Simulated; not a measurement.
## AlH2O2F3: molecular dynamics (part 2 of 4)

Continued. System: AlH2O2F3. Method: RKS r2SCAN/def2-SVP. It belongs to a series of runs on one base structure; here: dynamics from the highest image of the converged band.

Geometry of the input (Å):
```
Al -0.6846  0.0321  -0.2513
F  -0.5712  -1.6235  0.8085
F  -1.1903  -0.1715  -1.8150
F  -1.7052  0.8489  0.7677
H  0.3932  -1.3619  0.8036
O  1.1185  -0.3363  -0.1393
O  1.0248  1.1068  0.2450
H  1.6150  1.5054  -0.4193
```

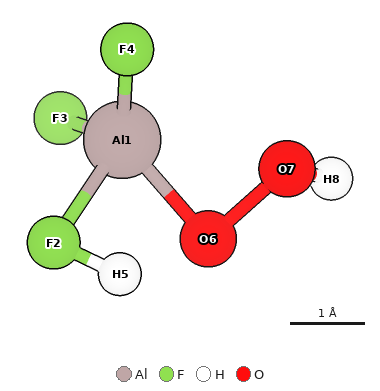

Fig. 1: The geometry at step 154 of the log (ball-and-stick view, seen at a tilt; atoms are numbered from 1 in the order of the input).

### What the program printed, continued
```
md step   105: t =    52.50 fs  T =   100.0 K  F+E_penalty+E_count = -18859.31642011 eV  E_kin = 0.077530 eV  conserved = -18859.23888982 eV  (31 SCF iters)
md step   106: t =    53.00 fs  T =   124.8 K  F+E_penalty+E_count = -18859.33595679 eV  E_kin = 0.096810 eV  conserved = -18859.23914683 eV  (31 SCF iters)
md step   107: t =    53.50 fs  T =   145.8 K  F+E_penalty+E_count = -18859.35239736 eV  E_kin = 0.113102 eV  conserved = -18859.23929563 eV  (30 SCF iters)
md step   108: t =    54.00 fs  T =   159.9 K  F+E_penalty+E_count = -18859.36336941 eV  E_kin = 0.124025 eV  conserved = -18859.23934451 eV  (30 SCF iters)
md step   109: t =    54.50 fs  T =   166.1 K  F+E_penalty+E_count = -18859.36817454 eV  E_kin = 0.128846 eV  conserved = -18859.23932853 eV  (30 SCF iters)
md step   110: t =    55.00 fs  T =   165.1 K  F+E_penalty+E_count = -18859.36730093 eV  E_kin = 0.128036 eV  conserved = -18859.23926522 eV  (28 SCF iters)
md step   111: t =    55.50 fs  T =   158.6 K  F+E_penalty+E_count = -18859.36211907 eV  E_kin = 0.122975 eV  conserved = -18859.23914411 eV  (31 SCF iters)
md step   112: t =    56.00 fs  T =   149.5 K  F+E_penalty+E_count = -18859.35493162 eV  E_kin = 0.115975 eV  conserved = -18859.23895683 eV  (31 SCF iters)
md step   113: t =    56.50 fs  T =   142.1 K  F+E_penalty+E_count = -18859.34896040 eV  E_kin = 0.110216 eV  conserved = -18859.23874444 eV  (31 SCF iters)
md step   114: t =    57.00 fs  T =   140.5 K  F+E_penalty+E_count = -18859.34761631 eV  E_kin = 0.109003 eV  conserved = -18859.23861336 eV  (31 SCF iters)
md step   115: t =    57.50 fs  T =   147.3 K  F+E_penalty+E_count = -18859.35291725 eV  E_kin = 0.114250 eV  conserved = -18859.23866728 eV  (31 SCF iters)
md step   116: t =    58.00 fs  T =   161.4 K  F+E_penalty+E_count = -18859.36405222 eV  E_kin = 0.125154 eV  conserved = -18859.23889808 eV  (31 SCF iters)
md step   117: t =    58.50 fs  T =   178.5 K  F+E_penalty+E_count = -18859.37757254 eV  E_kin = 0.138407 eV  conserved = -18859.23916526 eV  (31 SCF iters)
md step   118: t =    59.00 fs  T =   193.6 K  F+E_penalty+E_count = -18859.38944281 eV  E_kin = 0.150130 eV  conserved = -18859.23931271 eV  (31 SCF iters)
md step   119: t =    59.50 fs  T =   203.7 K  F+E_penalty+E_count = -18859.39728155 eV  E_kin = 0.157974 eV  conserved = -18859.23930712 eV  (31 SCF iters)
md step   120: t =    60.00 fs  T =   208.4 K  F+E_penalty+E_count = -18859.40087035 eV  E_kin = 0.161628 eV  conserved = -18859.23924215 eV  (31 SCF iters)
md step   121: t =    60.50 fs  T =   208.4 K  F+E_penalty+E_count = -18859.40086891 eV  E_kin = 0.161652 eV  conserved = -18859.23921696 eV  (31 SCF iters)
md step   122: t =    61.00 fs  T =   204.0 K  F+E_penalty+E_count = -18859.39743355 eV  E_kin = 0.158199 eV  conserved = -18859.23923450 eV  (31 SCF iters)
md step   123: t =    61.50 fs  T =   194.6 K  F+E_penalty+E_count = -18859.39017711 eV  E_kin = 0.150956 eV  conserved = -18859.23922063 eV  (30 SCF iters)
md step   124: t =    62.00 fs  T =   180.7 K  F+E_penalty+E_count = -18859.37924611 eV  E_kin = 0.140135 eV  conserved = -18859.23911065 eV  (31 SCF iters)
md step   125: t =    62.50 fs  T =   164.2 K  F+E_penalty+E_count = -18859.36627448 eV  E_kin = 0.127366 eV  conserved = -18859.23890809 eV  (31 SCF iters)
md step   126: t =    63.00 fs  T =   149.1 K  F+E_penalty+E_count = -18859.35434621 eV  E_kin = 0.115670 eV  conserved = -18859.23867594 eV  (31 SCF iters)
md step   127: t =    63.50 fs  T =   139.9 K  F+E_penalty+E_count = -18859.34703661 eV  E_kin = 0.108539 eV  conserved = -18859.23849804 eV  (32 SCF iters)
md step   128: t =    64.00 fs  T =   140.1 K  F+E_penalty+E_count = -18859.34709970 eV  E_kin = 0.108654 eV  conserved = -18859.23844571 eV  (31 SCF iters)
md step   129: t =    64.50 fs  T =   150.6 K  F+E_penalty+E_count = -18859.35533429 eV  E_kin = 0.116773 eV  conserved = -18859.23856083 eV  (28 SCF iters)
md step   130: t =    65.00 fs  T =   169.0 K  F+E_penalty+E_count = -18859.36993486 eV  E_kin = 0.131090 eV  conserved = -18859.23884478 eV  (30 SCF iters)
md step   131: t =    65.50 fs  T =   189.9 K  F+E_penalty+E_count = -18859.38651046 eV  E_kin = 0.147262 eV  conserved = -18859.23924879 eV  (30 SCF iters)
md step   132: t =    66.00 fs  T =   205.4 K  F+E_penalty+E_count = -18859.39893897 eV  E_kin = 0.159279 eV  conserved = -18859.23966005 eV  (30 SCF iters)
md step   133: t =    66.50 fs  T =   208.0 K  F+E_penalty+E_count = -18859.40120693 eV  E_kin = 0.161300 eV  conserved = -18859.23990665 eV  (31 SCF iters)
md step   134: t =    67.00 fs  T =   193.8 K  F+E_penalty+E_count = -18859.39007783 eV  E_kin = 0.150267 eV  conserved = -18859.23981123 eV  (31 SCF iters)
md step   135: t =    67.50 fs  T =   165.5 K  F+E_penalty+E_count = -18859.36768133 eV  E_kin = 0.128370 eV  conserved = -18859.23931121 eV  (31 SCF iters)
md step   136: t =    68.00 fs  T =   133.6 K  F+E_penalty+E_count = -18859.34220554 eV  E_kin = 0.103619 eV  conserved = -18859.23858624 eV  (31 SCF iters)
md step   137: t =    68.50 fs  T =   112.1 K  F+E_penalty+E_count = -18859.32495717 eV  E_kin = 0.086921 eV  conserved = -18859.23803621 eV  (31 SCF iters)
md step   138: t =    69.00 fs  T =   111.3 K  F+E_penalty+E_count = -18859.32433642 eV  E_kin = 0.086317 eV  conserved = -18859.23801984 eV  (31 SCF iters)
md step   139: t =    69.50 fs  T =   131.6 K  F+E_penalty+E_count = -18859.34058718 eV  E_kin = 0.102036 eV  conserved = -18859.23855118 eV  (31 SCF iters)
md step   140: t =    70.00 fs  T =   162.9 K  F+E_penalty+E_count = -18859.36559831 eV  E_kin = 0.126312 eV  conserved = -18859.23928673 eV  (31 SCF iters)
md step   141: t =    70.50 fs  T =   191.0 K  F+E_penalty+E_count = -18859.38793412 eV  E_kin = 0.148116 eV  conserved = -18859.23981776 eV  (30 SCF iters)
md step   142: t =    71.00 fs  T =   205.1 K  F+E_penalty+E_count = -18859.39898326 eV  E_kin = 0.159040 eV  conserved = -18859.23994298 eV  (30 SCF iters)
md step   143: t =    71.50 fs  T =   201.8 K  F+E_penalty+E_count = -18859.39621301 eV  E_kin = 0.156505 eV  conserved = -18859.23970824 eV  (30 SCF iters)
md step   144: t =    72.00 fs  T =   185.0 K  F+E_penalty+E_count = -18859.38273246 eV  E_kin = 0.143447 eV  conserved = -18859.23928570 eV  (31 SCF iters)
md step   145: t =    72.50 fs  T =   162.4 K  F+E_penalty+E_count = -18859.36478534 eV  E_kin = 0.125934 eV  conserved = -18859.23885160 eV  (31 SCF iters)
md step   146: t =    73.00 fs  T =   142.5 K  F+E_penalty+E_count = -18859.34901467 eV  E_kin = 0.110487 eV  conserved = -18859.23852765 eV  (31 SCF iters)
md step   147: t =    73.50 fs  T =   131.7 K  F+E_penalty+E_count = -18859.34047912 eV  E_kin = 0.102106 eV  conserved = -18859.23837327 eV  (31 SCF iters)
md step   148: t =    74.00 fs  T =   133.1 K  F+E_penalty+E_count = -18859.34162539 eV  E_kin = 0.103227 eV  conserved = -18859.23839826 eV  (28 SCF iters)
md step   149: t =    74.50 fs  T =   146.4 K  F+E_penalty+E_count = -18859.35208208 eV  E_kin = 0.113508 eV  conserved = -18859.23857365 eV  (31 SCF iters)
md step   150: t =    75.00 fs  T =   168.0 K  F+E_penalty+E_count = -18859.36910982 eV  E_kin = 0.130271 eV  conserved = -18859.23883915 eV  (31 SCF iters)
md step   151: t =    75.50 fs  T =   192.7 K  F+E_penalty+E_count = -18859.38856972 eV  E_kin = 0.149455 eV  conserved = -18859.23911494 eV  (31 SCF iters)
md step   152: t =    76.00 fs  T =   215.2 K  F+E_penalty+E_count = -18859.40620320 eV  E_kin = 0.166879 eV  conserved = -18859.23932442 eV  (31 SCF iters)
md step   153: t =    76.50 fs  T =   231.3 K  F+E_penalty+E_count = -18859.41883716 eV  E_kin = 0.179410 eV  conserved = -18859.23942740 eV  (30 SCF iters)
md step   154: t =    77.00 fs  T =   239.3 K  F+E_penalty+E_count = -18859.42501003 eV  E_kin = 0.185572 eV  conserved = -18859.23943787 eV  (30 SCF iters)
md step   155: t =    77.50 fs  T =   239.0 K  F+E_penalty+E_count = -18859.42478097 eV  E_kin = 0.185386 eV  conserved = -18859.23939465 eV  (30 SCF iters)
md step   156: t =    78.00 fs  T =   231.9 K  F+E_penalty+E_count = -18859.41916055 eV  E_kin = 0.179857 eV  conserved = -18859.23930326 eV  (30 SCF iters)
md step   157: t =    78.50 fs  T =   220.3 K  F+E_penalty+E_count = -18859.40997128 eV  E_kin = 0.170842 eV  conserved = -18859.23912895 eV  (31 SCF iters)
md step   158: t =    79.00 fs  T =   208.0 K  F+E_penalty+E_count = -18859.40020329 eV  E_kin = 0.161322 eV  conserved = -18859.23888104 eV  (31 SCF iters)
md step   159: t =    79.50 fs  T =   199.9 K  F+E_penalty+E_count = -18859.39372693 eV  E_kin = 0.155047 eV  conserved = -18859.23867944 eV  (31 SCF iters)
md step   160: t =    80.00 fs  T =   199.7 K  F+E_penalty+E_count = -18859.39352923 eV  E_kin = 0.154859 eV  conserved = -18859.23867070 eV  (31 SCF iters)
md step   161: t =    80.50 fs  T =   207.3 K  F+E_penalty+E_count = -18859.39965785 eV  E_kin = 0.160788 eV  conserved = -18859.23887028 eV  (31 SCF iters)
md step   162: t =    81.00 fs  T =   219.0 K  F+E_penalty+E_count = -18859.40901521 eV  E_kin = 0.169877 eV  conserved = -18859.23913776 eV  (31 SCF iters)
md step   163: t =    81.50 fs  T =   229.6 K  F+E_penalty+E_count = -18859.41735328 eV  E_kin = 0.178040 eV  conserved = -18859.23931377 eV  (31 SCF iters)
md step   164: t =    82.00 fs  T =   235.0 K  F+E_penalty+E_count = -18859.42161457 eV  E_kin = 0.182272 eV  conserved = -18859.23934220 eV  (30 SCF iters)
md step   165: t =    82.50 fs  T =   234.1 K  F+E_penalty+E_count = -18859.42085874 eV  E_kin = 0.181586 eV  conserved = -18859.23927268 eV  (31 SCF iters)
md step   166: t =    83.00 fs  T =   227.6 K  F+E_penalty+E_count = -18859.41566764 eV  E_kin = 0.176483 eV  conserved = -18859.23918427 eV  (31 SCF iters)
md step   167: t =    83.50 fs  T =   216.5 K  F+E_penalty+E_count = -18859.40704900 eV  E_kin = 0.167927 eV  conserved = -18859.23912210 eV  (28 SCF iters)
md step   168: t =    84.00 fs  T =   202.1 K  F+E_penalty+E_count = -18859.39578890 eV  E_kin = 0.156713 eV  conserved = -18859.23907628 eV  (31 SCF iters)
md step   169: t =    84.50 fs  T =   185.2 K  F+E_penalty+E_count = -18859.38259955 eV  E_kin = 0.143602 eV  conserved = -18859.23899775 eV  (31 SCF iters)
md step   170: t =    85.00 fs  T =   167.6 K  F+E_penalty+E_count = -18859.36881514 eV  E_kin = 0.129971 eV  conserved = -18859.23884384 eV  (31 SCF iters)
md step   171: t =    85.50 fs  T =   152.6 K  F+E_penalty+E_count = -18859.35696074 eV  E_kin = 0.118333 eV  conserved = -18859.23862815 eV  (32 SCF iters)
md step   172: t =    86.00 fs  T =   144.4 K  F+E_penalty+E_count = -18859.35044556 eV  E_kin = 0.112003 eV  conserved = -18859.23844267 eV  (31 SCF iters)
md step   173: t =    86.50 fs  T =   146.6 K  F+E_penalty+E_count = -18859.35211629 eV  E_kin = 0.113704 eV  conserved = -18859.23841273 eV  (31 SCF iters)
md step   174: t =    87.00 fs  T =   159.6 K  F+E_penalty+E_count = -18859.36238534 eV  E_kin = 0.123784 eV  conserved = -18859.23860098 eV  (31 SCF iters)
md step   175: t =    87.50 fs  T =   179.7 K  F+E_penalty+E_count = -18859.37831460 eV  E_kin = 0.139364 eV  conserved = -18859.23895054 eV  (31 SCF iters)
md step   176: t =    88.00 fs  T =   200.1 K  F+E_penalty+E_count = -18859.39449454 eV  E_kin = 0.155176 eV  conserved = -18859.23931880 eV  (31 SCF iters)
md step   177: t =    88.50 fs  T =   213.6 K  F+E_penalty+E_count = -18859.40522596 eV  E_kin = 0.165660 eV  conserved = -18859.23956601 eV  (31 SCF iters)
md step   178: t =    89.00 fs  T =   215.4 K  F+E_penalty+E_count = -18859.40670409 eV  E_kin = 0.167089 eV  conserved = -18859.23961550 eV  (31 SCF iters)
md step   179: t =    89.50 fs  T =   204.8 K  F+E_penalty+E_count = -18859.39826730 eV  E_kin = 0.158810 eV  conserved = -18859.23945702 eV  (30 SCF iters)
md step   180: t =    90.00 fs  T =   185.0 K  F+E_penalty+E_count = -18859.38257196 eV  E_kin = 0.143440 eV  conserved = -18859.23913174 eV  (31 SCF iters)
md step   181: t =    90.50 fs  T =   162.7 K  F+E_penalty+E_count = -18859.36488827 eV  E_kin = 0.126158 eV  conserved = -18859.23873052 eV  (31 SCF iters)
md step   182: t =    91.00 fs  T =   145.9 K  F+E_penalty+E_count = -18859.35158529 eV  E_kin = 0.113191 eV  conserved = -18859.23839425 eV  (31 SCF iters)
md step   183: t =    91.50 fs  T =   141.4 K  F+E_penalty+E_count = -18859.34790435 eV  E_kin = 0.109631 eV  conserved = -18859.23827341 eV  (31 SCF iters)
md step   184: t =    92.00 fs  T =   151.2 K  F+E_penalty+E_count = -18859.35568685 eV  E_kin = 0.117244 eV  conserved = -18859.23844271 eV  (31 SCF iters)
md step   185: t =    92.50 fs  T =   172.1 K  F+E_penalty+E_count = -18859.37230502 eV  E_kin = 0.133471 eV  conserved = -18859.23883429 eV  (31 SCF iters)
md step   186: t =    93.00 fs  T =   196.6 K  F+E_penalty+E_count = -18859.39172238 eV  E_kin = 0.152460 eV  conserved = -18859.23926237 eV  (28 SCF iters)
md step   187: t =    93.50 fs  T =   216.3 K  F+E_penalty+E_count = -18859.40730712 eV  E_kin = 0.167780 eV  conserved = -18859.23952743 eV  (30 SCF iters)
md step   188: t =    94.00 fs  T =   226.1 K  F+E_penalty+E_count = -18859.41485661 eV  E_kin = 0.175331 eV  conserved = -18859.23952541 eV  (30 SCF iters)
md step   189: t =    94.50 fs  T =   225.5 K  F+E_penalty+E_count = -18859.41419209 eV  E_kin = 0.174894 eV  conserved = -18859.23929850 eV  (31 SCF iters)
md step   190: t =    95.00 fs  T =   218.6 K  F+E_penalty+E_count = -18859.40854710 eV  E_kin = 0.169543 eV  conserved = -18859.23900368 eV  (30 SCF iters)
md step   191: t =    95.50 fs  T =   210.7 K  F+E_penalty+E_count = -18859.40222658 eV  E_kin = 0.163415 eV  conserved = -18859.23881133 eV  (31 SCF iters)
md step   192: t =    96.00 fs  T =   205.4 K  F+E_penalty+E_count = -18859.39806431 eV  E_kin = 0.159272 eV  conserved = -18859.23879280 eV  (31 SCF iters)
md step   193: t =    96.50 fs  T =   203.0 K  F+E_penalty+E_count = -18859.39632491 eV  E_kin = 0.157436 eV  conserved = -18859.23888905 eV  (31 SCF iters)
md step   194: t =    97.00 fs  T =   201.9 K  F+E_penalty+E_count = -18859.39554022 eV  E_kin = 0.156562 eV  conserved = -18859.23897857 eV  (31 SCF iters)
md step   195: t =    97.50 fs  T =   200.3 K  F+E_penalty+E_count = -18859.39430591 eV  E_kin = 0.155331 eV  conserved = -18859.23897524 eV  (31 SCF iters)
md step   196: t =    98.00 fs  T =   198.2 K  F+E_penalty+E_count = -18859.39260328 eV  E_kin = 0.153730 eV  conserved = -18859.23887341 eV  (31 SCF iters)
md step   197: t =    98.50 fs  T =   197.5 K  F+E_penalty+E_count = -18859.39193341 eV  E_kin = 0.153204 eV  conserved = -18859.23872926 eV  (31 SCF iters)
md step   198: t =    99.00 fs  T =   201.0 K  F+E_penalty+E_count = -18859.39448665 eV  E_kin = 0.155868 eV  conserved = -18859.23861865 eV  (31 SCF iters)
md step   199: t =    99.50 fs  T =   210.6 K  F+E_penalty+E_count = -18859.40197031 eV  E_kin = 0.163367 eV  conserved = -18859.23860338 eV  (31 SCF iters)
these checks for a lower state are left out or cut short: starts, cluster_reference, orbital_swaps, neighbouring_geometries, increment
1039 factors; their error is unknown
mean field -18859.41462335 eV, -693.0707040378 hartree, gradient 1.3e-5 eV, S^2 0.000000; 0 other end points of the search recorded, 0 dependent functions left out
the calculation of the forces begins
reference -18859.41463593 eV, -693.0707044999 hartree; 29, 29 occupied and 69, 69 virtual orbitals, 1039 factors
1039 factors; their error is unknown
mean field evaluation 1600: about -18859.4587 eV, gradient 6.5e-1 eV
mean field -18859.41462335 eV, -693.0707040378 hartree, gradient 1.3e-5 eV, S^2 0.000000; 1 other end points of the search recorded, 0 dependent functions left out
the calculation of the forces begins
reference -18859.41463593 eV, -693.0707044999 hartree; 29, 29 occupied and 69, 69 virtual orbitals, 1039 factors
md step   200: t =   100.00 fs  T =   226.8 K  F+E_penalty+E_count = -18859.41462335 eV  E_kin = 0.175907 eV  conserved = -18859.23871684 eV  (28 SCF iters)
```

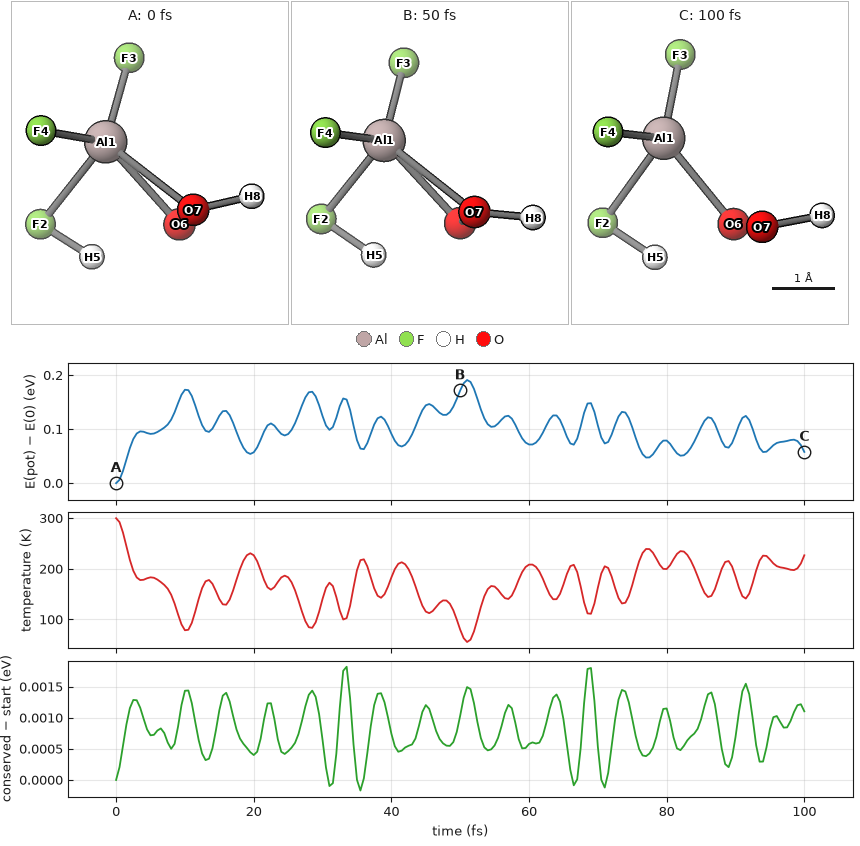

Fig. 2: Frames of the molecular dynamics (ball-and-stick, seen at a tilt) above the curves, on which the letters mark them. The trajectory kept here has 201 frames over 100 fs. The temperature starts at 300 K, ranges from 56 to 300 K and averages 177 K over the second half. The potential energy ends 0.058 eV above its first value. The conserved quantity stays within 0.002 eV. After an unweighted best fit of the last frame on the first, the root-mean-square displacement is 0.20 Å.

```
Total energy: -18859.41463593 eV, -693.0707044999 hartree
Atom 0 at    -0.755314    -0.019376    -0.315487 Å, force     0.151143    -0.751597     0.180836 eV/Å
Atom 1 at    -0.555178    -1.703507     0.713264 Å, force     0.987733     0.520986    -0.245541 eV/Å
Atom 2 at    -1.353894    -0.304723    -1.826334 Å, force     0.118706    -0.045635    -0.105076 eV/Å
Atom 3 at    -1.611400     0.903787     0.722377 Å, force    -0.396562     0.452937     0.374179 eV/Å
Atom 4 at     0.429548    -1.342782     0.770853 Å, force    -0.972221    -0.024763     0.037981 eV/Å
Atom 5 at     1.014451    -0.186783    -0.021556 Å, force     0.166763     0.848502    -0.101369 eV/Å
Atom 6 at     1.289950     1.232371     0.411857 Å, force     0.664533    -0.650055    -1.139400 eV/Å
Atom 7 at     1.926128     1.480452    -0.321561 Å, force    -0.720096    -0.350375     0.998390 eV/Å
Dipole moment:     0.628207    -0.020738    -0.063905 e Å
```

### Trajectory as extended XYZ (Å, eV, eV/Å), 54 of the 201 frames kept, from step=0 to step=200
```
8
Properties=species:S:1:pos:R:3:forces:R:3 step=0 time_fs=0.0 energy=-18859.47249 temperature=300.0
Al   -0.6846    0.0321   -0.2513   -0.0007  -0.0001  -0.0054
F    -0.5712   -1.6235    0.8085   -0.0077  -0.0024   0.0014
F    -1.1903   -0.1715   -1.8150   -0.0011  -0.0006   0.0018
F    -1.7052    0.8489    0.7677    0.0009   0.0002   0.0002
H     0.3932   -1.3619    0.8036    0.0062  -0.0027   0.0018
O     1.1185   -0.3364   -0.1393    0.0006   0.0037  -0.0010
O     1.0248    1.1068    0.2450    0.0039   0.0036  -0.0024
H     1.6150    1.5054   -0.4193   -0.0021  -0.0016   0.0036
8
Properties=species:S:1:pos:R:3:forces:R:3 step=4 time_fs=2.0 energy=-18859.40747 temperature=217.7
Al   -0.6904    0.0384   -0.2554    0.2185  -0.4402   0.3738
F    -0.5764   -1.6312    0.8034    1.2164   0.5809  -0.0049
F    -1.1872   -0.1795   -1.8073   -0.1066   0.0012  -0.3761
F    -1.6981    0.8499    0.7674   -0.1618   0.1692   0.1354
H     0.4344   -1.3177    0.8264   -1.1416  -0.2124  -0.3054
O     1.1184   -0.3284   -0.1390   -0.0449  -0.3790   0.1181
O     1.0268    1.1017    0.2498    0.6922   0.7811  -0.8285
H     1.6013    1.5220   -0.4553   -0.6722  -0.5007   0.8877
```

The r2SCAN/def2-SVP dynamics run behind this (8 atoms in its input) took 11 min on 2 threads of Arm Neoverse V1, with a peak memory of 0.15 GiB. Launch command: `dft run input.yaml --threads 2 --pin off --max-ram 3072MiB --backend cpu --events-out ev --progress --plain --runs-dir out`. The host was shared, and the program was a development build.
